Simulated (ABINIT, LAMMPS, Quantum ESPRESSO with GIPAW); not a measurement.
# Reading the 17O spectrum of a model amorphous boron-doped silica

The model is an amorphous boron-doped silica of 43 atoms, Si11B4O28, relaxed by DFT. Its 17O parameters were calculated by GIPAW (PBE, shifts against liquid water), field gradients by PAW.

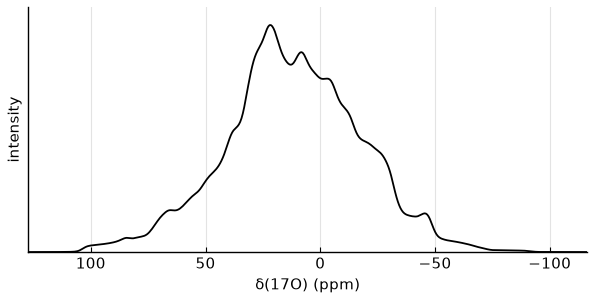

Simulated spectrum: 17O fast MAS, 11.7 T (67.6 MHz), central transition to second order, lines broadened by 4 ppm; rigid lattice, with dipolar and J couplings and satellite transitions left out. Well-separated maxima, weaker and overlapping ones left out (ppm: height): 21.5: 1.00, 8.1: 0.88.

| line | δ_iso (ppm) | \|C_Q\| (MHz) | η_Q |
| --- | --- | --- | --- |
| 1 | 106.5 | 4.66 | 0.47 |
| 2 | 82.8 | 5.24 | 0.58 |
| 3 | 77.5 | 5.33 | 0.30 |
| 4 | 75.5 | 5.13 | 0.64 |
| 5 | 75.3 | 4.97 | 0.76 |
| 6 | 73.4 | 5.16 | 0.66 |
| 7 | 70.1 | 6.25 | 0.29 |
| 8 | 67.4 | 5.89 | 0.61 |
| 9 | 61.4 | 5.85 | 0.20 |
| 10 | 58.4 | 5.37 | 0.87 |
| 11 | 57.3 | 6.01 | 0.50 |
| 12 | 56.6 | 5.81 | 0.30 |
| 13 | 51.9 | 4.86 | 0.54 |
| 14 | 47.4 | 5.21 | 0.22 |
| 15 | 46.1 | 5.26 | 0.43 |
| 16 | 45.4 | 5.37 | 0.04 |
| 17 | 44.2 | 5.08 | 0.30 |
| 18 | 43.2 | 5.94 | 0.10 |
| 19 | 43.1 | 4.92 | 0.44 |
| 20 | 42.4 | 5.61 | 0.22 |
| 21 | 41.6 | 5.75 | 0.14 |
| 22 | 41.1 | 5.70 | 0.20 |
| 23 | 40.7 | 5.82 | 0.15 |
| 24 | 38.6 | 5.82 | 0.01 |
| 25 | 36.9 | 5.49 | 0.30 |
| 26 | 34.6 | 5.62 | 0.14 |
| 27 | 26.4 | 6.02 | 0.03 |
| 28 | 25.8 | 5.95 | 0.06 |

Q: Sort the O atoms by their surroundings.

In the model: bridging B-O-B: line 1; bridging B-O-Si: lines 2, 3, 4, 5, 6, 7, 8, 10, 11, 12; bridging Si-O-Si: lines 9, 13, 14, 15, 16, 17, 18, 19, 20, 21, 22, 23, 24, 25, 26, 27, 28. Some classes lie closer than the error of the calculation, or overlap, so these parameters alone don't settle every line.

| atom | surroundings | mean bond (Å) | bridge angle (°) | δ_iso (ppm) |
| --- | --- | --- | --- | --- |
| O36 | bridging B-O-B | 1.385 | 114 | 106.5 |
| O42 | bridging B-O-Si | 1.512 | 130 | 82.8 |
| O23 | bridging B-O-Si | 1.509 | 136 | 77.5 |
| O31 | bridging B-O-Si | 1.501 | 132 | 75.5 |
| O39 | bridging B-O-Si | 1.502 | 132 | 75.3 |
| O37 | bridging B-O-Si | 1.502 | 126 | 73.4 |
| O20 | bridging B-O-Si | 1.521 | 156 | 70.1 |
| O38 | bridging B-O-Si | 1.485 | 160 | 67.4 |
| O34 | bridging Si-O-Si | 1.641 | 147 | 61.4 |
| O28 | bridging B-O-Si | 1.506 | 127 | 58.4 |
| O33 | bridging B-O-Si | 1.482 | 161 | 57.3 |
| O35 | bridging B-O-Si | 1.501 | 144 | 56.6 |
| O18 | bridging Si-O-Si | 1.645 | 122 | 51.9 |
| O25 | bridging Si-O-Si | 1.634 | 139 | 47.4 |
| O26 | bridging Si-O-Si | 1.645 | 127 | 46.1 |
| O21 | bridging Si-O-Si | 1.627 | 150 | 45.4 |
| O32 | bridging Si-O-Si | 1.627 | 138 | 44.2 |
| O24 | bridging Si-O-Si | 1.634 | 174 | 43.2 |
| O43 | bridging Si-O-Si | 1.630 | 132 | 43.1 |
| O40 | bridging Si-O-Si | 1.628 | 155 | 42.4 |
| O27 | bridging Si-O-Si | 1.645 | 149 | 41.6 |
| O22 | bridging Si-O-Si | 1.647 | 135 | 41.1 |
| O19 | bridging Si-O-Si | 1.620 | 152 | 40.7 |
| O30 | bridging Si-O-Si | 1.626 | 164 | 38.6 |
| O41 | bridging Si-O-Si | 1.642 | 135 | 36.9 |
| O17 | bridging Si-O-Si | 1.620 | 151 | 34.6 |
| O29 | bridging Si-O-Si | 1.614 | 178 | 26.4 |
| O16 | bridging Si-O-Si | 1.626 | 160 | 25.8 |

The shares of structural units belong to this one small cell, cooled at 100 K/ps, and are not those of a real glass. In tests on quartz and corundum these datasets gave field gradients at O and Al 7 to 9 % below those of a second PAW code. The response used a single k-point, (¼, ¼, ¼). In tests on three oxide cells of about 25 atoms that left errors of 1 to 3.5 ppm on Si and Al, under 1 ppm on B, Li and H and 5 to 12 ppm on O (r.m.s., against a shifted 2×2×2 mesh); other nuclei were not tested. Spans missed by up to 10 ppm on Si and Al and by tens of ppm on O, so none are given for anions. The reference line of 17O has a scatter of 5.2 ppm. gipaw.x counted a few levels as not converged, no more than the empty bands of the run.

Measured cost of this study's runs, whether or not they are used above (PBE, Si11B4O28, 43 atoms), on shared hosts:

| program | run | k-mesh | cutoff | hardware | wall time |
| --- | --- | --- | --- | --- | --- |
| Quantum ESPRESSO's pw.x | SCF | 1×1×1 | 50 Ry | 8 MPI ranks of Arm Neoverse N1 | 2.8 min |
| Quantum ESPRESSO's gipaw.x | NMR shieldings | 1×1×1 | 50 Ry | 8 MPI ranks of Arm Neoverse N1 | 20 min |

Each time is that of one step. Some steps read the files of earlier runs, which need not all be listed here.

[Hosts, paths, dates, database ids (printed as entryN), source tags and the programs' standing remarks are cut or masked in the printed files.]

[Where a shifted k mesh is named, it is that of the shielding runs; field gradients and relaxations by the unnamed code can have run on the unshifted mesh.]

[This study's Quantum ESPRESSO runs used a patched development version (8.0dev).]
